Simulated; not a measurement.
# How the atoms sit in AgBr

AgBr, hexagonal, space group P6₃/mmc (No. 194); a = 4.713 Å and c = 6.201 Å. Cell and atoms were relaxed with PBE.

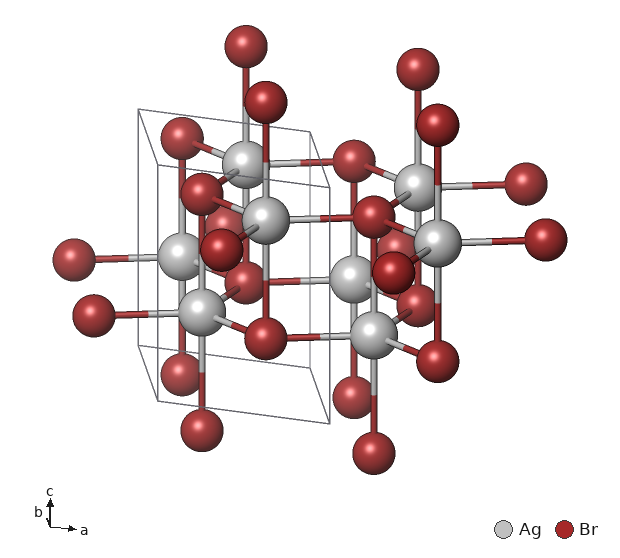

Thin lines mark the conventional cell. Atoms beyond the cell are drawn where they complete the neighbours of those inside.

Around each Ag lie five Br, at the corners of a distorted trigonal bipyramid, three at 2.72 Å and two at 3.10 Å. The AgBr₅ trigonal bipyramids share edges and corners with one another. Each Br is bound to five Ag. Taken together, the bonds run through the whole crystal in three dimensions.

With 2 formula units in a cell of 119.3 Å³ the density is 5.23 g/cm³. This arrangement was built for the calculation; it isn't taken from a measured crystal.

Cost of the run (cell relaxation, PBE, AgBr, 4 atoms, k-mesh 6×6×4, cutoff 420 eV): 2.3 s of wall time on 4 threads of Arm Neoverse V2, shared host.
